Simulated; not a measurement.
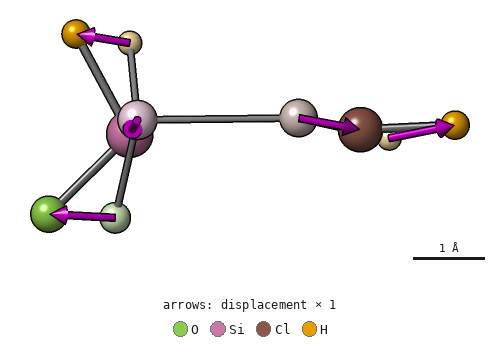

A relaxation of SiH2OCl (charge −1). The starting structure is drawn faded, the final one solid; purple arrows show the displacements, at their true length. The two geometries are superimposed by the best rigid fit.

A ball-and-stick model, seen face on.

The calculation used RKS PBE-D4/def2-SVPD. Set-up: force threshold 0.03 eV/Å; at most 250 steps.

**What did the optimiser do to the structure, and how much energy did it gain?**

Over 22 accepted moves (25 points after the start) the energy falls by 117.7 kJ/mol. The largest force component goes from 3.1 to 0.011 eV/Å. The line search rejected the trial steps at points 11, 15, 16 of the run, counted from 0. The forces were under the threshold at step 17 (counted from 0), but the run went on from there. The atom that moves furthest after the best rigid fit is an H atom (1.03 Å). Largest moves by element: H 1.03 Å, O 0.96 Å, Cl 0.89 Å, Si 0.74 Å. Near-neighbour distances that change, for instance: Cl–Si 2.279 → 3.297 Å, O–Si 1.719 → 1.608 Å, H–Si 1.556 → 1.626 Å, Cl–H 1.330 → 1.353 Å. Bonds break, among them: Cl–Si (2.28 → 3.30 Å). Among the angles between lasting bonds that change: O–Si–H 98.2° → 105.8°.

The run behind this (5 atoms in its input) took 28 s (wall time) on 2 threads of Arm Neoverse V2. Launch command: `dft run in.yaml --threads 2 --pin off --events-out ev --progress --plain --max-ram 4352MiB`. The host was shared, so the time is rough. The program was a development build.
